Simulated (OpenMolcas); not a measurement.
**Excited-state calculation of C$_{2}$H$_{5}$GeN (part 1 of 4)**

- system: C$_{2}$H$_{5}$GeN
- method: MC-PDFT (tOPBE)/ANO-RCC-VDZP, DKH2 (OpenMolcas 26.06)

The geometry comes from this level: PBE0-D4/def2-TZVP.

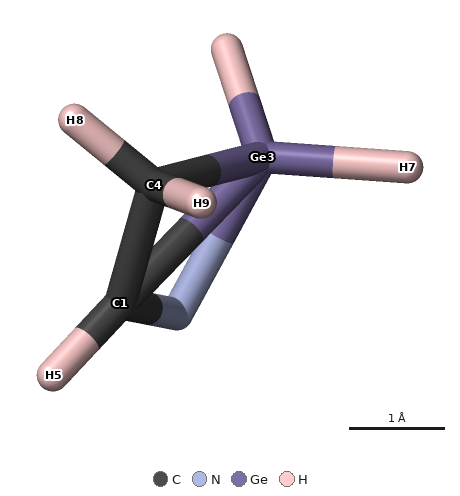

**Figure 1.** The structure (stick view, seen at a tilt; atoms are numbered from 1 in the order of the input). Sticks mark near contacts. Bond lengths as drawn: C–C 1.51 Å, C–Ge 1.98 to 2.30 Å, C–H 1.09 to 1.10 Å, C–N 1.28 Å, Ge–H 1.54 Å and Ge–N 1.91 Å.

**The input**
```
>>> EXPORT MOLCAS_PRINT=2
&GATEWAY
Coord
mol.xyz
Basis
ANO-RCC-VDZP
Group
NoSym
RICD
&SEWARD
GridInput
Grid=UltraFine
End of Grid
&RASSCF
FileOrb
$CurrDir/step2.RasOrb
Spin
1
Nactel
6 0 0
Inactive
25
Ras2
6
CIRoot
5 5 1
OrbListing
Nothing
CMSI
&MCPDFT
KSDFT
T:OPBE
MSPDFT
```

**File mol.xyz**
```
9

C     -0.186800    -0.549700    -1.075100
N      1.035900    -0.182500    -1.141500
Ge     0.903900     0.560600     0.613000
C     -0.885400    -0.197100     0.218500
H     -0.675600    -1.079500    -1.903400
H      1.056500     2.089100     0.684100
H      1.776000    -0.127000     1.676700
H     -1.720500     0.497400     0.107000
H     -1.215600    -1.057700     0.803700
```

Hardware: 1 thread of Intel Xeon (Granite Rapids), 64 GiB of memory available, shared host.

Command:
```bash
export MOLCAS_MEM=1860
pymolcas step3.input > step3.log
```

**The program's output**
```
--- Start Module: gateway ---

                                              &GATEWAY

                       available to each process: 1.9 GB of memory, 1 thread

++    Symmetry information:
      ---------------------

                    Character Table for C1

                             E
                    a        1  x, y, xy, Rz, z, xz, Ry, yz, Rx, I
--

++    Basis set information:
      ----------------------

      Basis set label: C.ANO-RCC...3S2P1D.

      Electronic valence basis set:
      ------------------
      Associated Effective Charge   6.000000 au
      Associated Actual Charge      6.000000 au
      Nuclear Model: Point charge

      Shell  nPrim  nBasis  Cartesian Spherical Contaminant
         s      14       3        X
         p       9       2        X
         d       4       1                 X

      Basis set label: N.ANO-RCC...3S2P1D.

      Electronic valence basis set:
      ------------------
      Associated Effective Charge   7.000000 au
      Associated Actual Charge      7.000000 au
      Nuclear Model: Point charge

      Shell  nPrim  nBasis  Cartesian Spherical Contaminant
         s      14       3        X
         p       9       2        X
         d       4       1                 X

      Basis set label: GE.ANO-RCC...5S4P2D.

      Electronic valence basis set:
      ------------------
      Associated Effective Charge  32.000000 au
      Associated Actual Charge     32.000000 au
      Nuclear Model: Point charge

      Shell  nPrim  nBasis  Cartesian Spherical Contaminant
         s      20       5        X
         p      17       4        X
         d      11       2                 X

      Basis set label: C.ANO-RCC...3S2P1D.

      Electronic valence basis set:
      ------------------
      Associated Effective Charge   6.000000 au
      Associated Actual Charge      6.000000 au
      Nuclear Model: Point charge

      Shell  nPrim  nBasis  Cartesian Spherical Contaminant
         s      14       3        X
         p       9       2        X
         d       4       1                 X

      Basis set label: H.ANO-RCC...2S1P.

      Electronic valence basis set:
      ------------------
      Associated Effective Charge   1.000000 au
      Associated Actual Charge      1.000000 au
      Nuclear Model: Point charge

      Shell  nPrim  nBasis  Cartesian Spherical Contaminant
         s       8       2        X
         p       4       1        X
--

++    Molecular structure info:
      -------------------------

                    ************************************************
                    **** Cartesian Coordinates / bohr, angstrom ****
                    ************************************************

     Center  Label                x              y              z                     x              y              z
        1      C1              -0.353001      -1.038782      -2.031645             -0.186800      -0.549700      -1.075100
        2      N2               1.957567      -0.344875      -2.157122              1.035900      -0.182500      -1.141500
        3      GE3              1.708123       1.059380       1.158402              0.903900       0.560600       0.613000
        4      C4              -1.673164      -0.372465       0.412905             -0.885400      -0.197100       0.218500
        5      H5              -1.276699      -2.039959      -3.596905             -0.675600      -1.079500      -1.903400
        6      H6               1.996496       3.947827       1.292762              1.056500       2.089100       0.684100
        7      H7               3.356154      -0.239995       3.168504              1.776000      -0.127000       1.676700
        8      H8              -3.251274       0.939950       0.202201             -1.720500       0.497400       0.107000
        9      H9              -2.297151      -1.998763       1.518773             -1.215600      -1.057700       0.803700

                    ***************************************
                    *    InterNuclear Distances / bohr    *
                    ***************************************

               1 C1            2 N2            3 GE3           4 C4            5 H5            6 H6
    1 C1       0.000000
    2 N2       2.415777        0.000000
    3 GE3      4.339000        3.609274        0.000000
    4 C4       2.857032        4.448371        3.746872        0.000000
    5 H5       2.074997        3.925145        6.413113        4.360768        0.000000
    6 H6       6.437242        5.507314        2.905914        5.736329        8.395012        0.000000
    7 H7       6.437191        5.507208        2.906009        5.736280        8.394876        4.785910
    8 H8       4.159980        5.860820        5.052149        2.063313        5.216513        6.146197
    9 H9       4.160138        5.860903        5.052161        2.063286        5.216625        7.338148

               7 H7            8 H8            9 H9
    7 H7       0.000000
    8 H8       7.338210        0.000000
    9 H9       6.146115        3.358533        0.000000

                    *******************************************
                    *    InterNuclear Distances / angstrom    *
                    *******************************************

               1 C1            2 N2            3 GE3           4 C4            5 H5            6 H6
    1 C1       0.000000
    2 N2       1.278374        0.000000
    3 GE3      2.296100        1.909946        0.000000
    4 C4       1.511876        2.353977        1.982759        0.000000
    5 H5       1.098041        2.077097        3.393673        2.307619        0.000000
    6 H6       3.406442        2.914345        1.537743        3.035534        4.442449        0.000000
    7 H7       3.406415        2.914289        1.537794        3.035508        4.442377        2.532594
    8 H8       2.201367        3.101412        2.673482        1.091858        2.760460        3.252427
    9 H9       2.201450        3.101456        2.673489        1.091844        2.760519        3.883181

               7 H7            8 H8            9 H9
    7 H7       0.000000
    8 H8       3.883213        0.000000
    9 H9       3.252384        1.777259        0.000000

                    **************************************
                    *    Valence Bond Angles / degree    *
                    **************************************
                          Atom centers                 Phi
                      2 N2       1 C1       4 C4       114.80
                      2 N2       1 C1       5 H5       121.68
                      4 C4       1 C1       5 H5       123.52
                      6 H6       3 GE3      7 H7       110.87
                      1 C1       4 C4       8 H8       114.48
                      1 C1       4 C4       9 H9       114.49
                      8 H8       4 C4       9 H9       108.95

           ***************************************************************
           *              Valence Dihedral Angles / degree               *
           ***************************************************************
                    Atom centers                       Phi1     Phi2     Theta
           2 N2       1 C1       4 C4       8 H8        114.80   114.48   116.58
           2 N2       1 C1       4 C4       9 H9        114.80   114.49  -116.58
           5 H5       1 C1       4 C4       8 H8        123.52   114.48   -63.42
           5 H5       1 C1       4 C4       9 H9        123.52   114.49    63.41
--

            Nuclear Potential Energy            262.02866577 au

--- Stop Module: gateway /rc=_RC_ALL_IS_WELL_ ---
--- Module gateway spent 2 seconds ---

--- Start Module: seward ---

                                              &SEWARD

                       available to each process: 1.9 GB of memory, 1 thread

               SEWARD will generate:
                  Multipole Moment integrals up to order  2
                  Kinetic Energy integrals
                  Nuclear Attraction integrals (point charge)
                  One-Electron Hamiltonian integrals
                  Velocity integrals
                  Relativistic Douglas-Kroll-Hess integrals:
                    - Parametrization         : EXP
                    - DKH order of Hamiltonian: 2
                    - DKH order of Properties : 0
                         - multipole moment operators
                         - electric potential operators
                         - contact operators
                  Orbital angular momentum around (  1.0933   0.4887   0.3301 )
                  Velocity quadrupole around (  1.0933   0.4887   0.3301 )
                  Atomic mean-field integrals
                  RI decomposed two-electron repulsion integrals stored Cholesky style
                   - acCD auxiliary basis
                   - CD Threshold:   1.00E-04

                   Integrals are discarded if absolute value <: 1.00E-14
                   Integral cutoff threshold is set to       <: 1.00E-16

            Nuclear Potential Energy            262.02866577 au

      Basis set specifications :
      Symmetry species         a
      Basis functions           94

--- Stop Module: seward /rc=_RC_ALL_IS_WELL_ ---
--- Module seward spent 2 seconds ---

--- Start Module: rasscf ---

                                              &RASSCF

                       available to each process: 1.9 GB of memory, 1 thread

      Header of the ONEINT file:
      --------------------------

      OrdInt status: non-squared

      Cartesian coordinates in angstrom:
      -----------------------------------------------------
      No.  Label        X            Y            Z
      -----------------------------------------------------
       1   C1        -0.18680000  -0.54970000  -1.07510000
       2   N2         1.03590000  -0.18250000  -1.14150000
       3   GE3        0.90390000   0.56060000   0.61300000
       4   C4        -0.88540000  -0.19710000   0.21850000
       5   H5        -0.67560000  -1.07950000  -1.90340000
       6   H6         1.05650000   2.08910000   0.68410000
       7   H7         1.77600000  -0.12700000   1.67670000
       8   H8        -1.72050000   0.49740000   0.10700000
       9   H9        -1.21560000  -1.05770000   0.80370000
      -----------------------------------------------------
      Nuclear repulsion energy =  262.02866577

++    Wave function specifications:
      -----------------------------

      Number of closed shell electrons          50
      Number of electrons in active shells       6
      Max number of holes in RAS1 space          0
      Max nr of electrons in RAS3 space          0
      Number of inactive orbitals               25
      Number of active orbitals                  6
      Number of secondary orbitals              63
      Spin quantum number                      0.0
      State symmetry                             1
--

++    Orbital specifications:
      -----------------------

      Symmetry species                           1
                                                 a
      Frozen orbitals                            0
      Inactive orbitals                         25
      Active orbitals                            6
      RAS1 orbitals                              0
      RAS2 orbitals                              6
      RAS3 orbitals                              0
      Secondary orbitals                        63
      Deleted orbitals                           0
      Number of basis functions                 94
--

++    CI expansion specifications:
      ----------------------------

      Number of CSFs                           175
      Number of spin combinations              210
      Number of determinants                   400
      Number of root(s) required                 5
      Root chosen for geometry opt.              5
      CI roots used                              1     2     3     4     5
      weights                                0.200 0.200 0.200 0.200 0.200
      highest root included in the CI            5
      max. size of the explicit Hamiltonian    175
--

++    Optimization specifications:
      ----------------------------

      RASSCF algorithm: LK RI/DF
      Maximum number of macro iterations       200
      Maximum number of SX iterations          100
      Threshold for RASSCF energy            1.000E-08
      Threshold for max MO rotation          1.000E-01
      Threshold for max BLB element          1.000E-04
      Level shift parameter                  5.000E-01
      Make Quasi-Newton update
--

      The MO-coefficients are taken from the file:
      step2.RasOrb
      Title: RASSCF average (pseudo-natural) orbitals

      Total molecular charge    0.00

      ************************************************************************************************************************
      *                                            Wave function control section                                             *
      ************************************************************************************************************************

                                         RASSCF iterations: Energy and convergence statistics
                                         ----------------------------------------------------

          iter iter root      energy       change     param      element    value   shift minimum  type update hh:mm:ss
 Nr of preliminary CI iterations:   1
      Total energies have been shifted. Add                -2000.00 au
        1   1    3    0  -229.99352768    0.00E+00  -2.12E-05   24  30 1  2.85E-06   0.37   0.00    SX    NO    0:00:00
        2   1    3    0  -229.99352768   -4.50E-10  -1.72E-05   30  36 1  2.23E-06   0.37   0.00    SX    NO    0:00:00
        3   1    3    0  -229.99352768   -1.74E-10   1.39E-05   30  36 1  1.80E-06   0.37   0.00    SX    NO    0:00:00
        4   1    3    0  -229.99352768   -1.06E-10   1.13E-05   30  36 1  1.46E-06   0.37   0.00    SX    NO    0:00:00
      Convergence after  4 iterations
        5   1    3    0  -229.99352768   -5.68E-11   1.13E-05   30  36 1  1.19E-06   0.37   0.00    SX    NO    0:00:00

    CMS INTERMEDIATE-STATE OPTIMIZATION
     START MATRIX          XMS INTERMEDIATE STATES
     OPT ALGO                               NEWTON
     Q_a-a THRESHOLD                      1.00E-08
     GRAD  THRESHOLD                      1.00E-10
     MAX CYCLES                                100
     MIN CYCLES                                  5
 =======================================================================
      Cycle       Q_a-a        Difference  # Pos.     Largest    Step
                                           Hessian    Gradient   Scaled
 -----------------------------------------------------------------------
         0     40.23855867     0.00E+000      0     0.0000E+000   1.0
         1     40.19452994    -4.40E-002      2     7.9372E-002   1.0
         2     40.20294490     8.41E-003      3     3.8309E-002   1.0
         3     40.23104801     2.81E-002      3     3.5261E-002   1.0
         4     40.24550069     1.45E-002      2     5.9389E-002   1.0
         5     40.25243324     6.93E-003      1     7.0032E-002   1.0
         6     40.25642568     3.99E-003      1     7.0523E-002   1.0
         7     40.26687975     1.05E-002      0     6.8751E-002   1.0
         8     40.27173967     4.86E-003      1     6.4912E-002   1.0
         9     40.27179298     5.33E-005      0     7.1319E-003   1.0
        10     40.27179298     3.01E-010      0     9.4600E-006   1.0
        11     40.27179298    -2.13E-014      0     4.6771E-009   1.0
        12     40.27179298    -2.84E-014      0     3.6417E-015   1.0
    CONVERGENCE REACHED
 =======================================================================

 =======================================================================

           Do_Rotate.txt is found in scratch directory.
           Following properties are for CMS intermediate states.

 =======================================================================

      ************************************************************************************************************************
                                                      Wave function printout:
                       occupation of active orbitals, and spin coupling of open shells (u,d: Spin up or down)
      ************************************************************************************************************************
```

The OpenMolcas run behind this (9 atoms in its input) took 24 s on one thread of Intel Xeon 6975P-C (Granite Rapids). The machine was shared with other jobs.
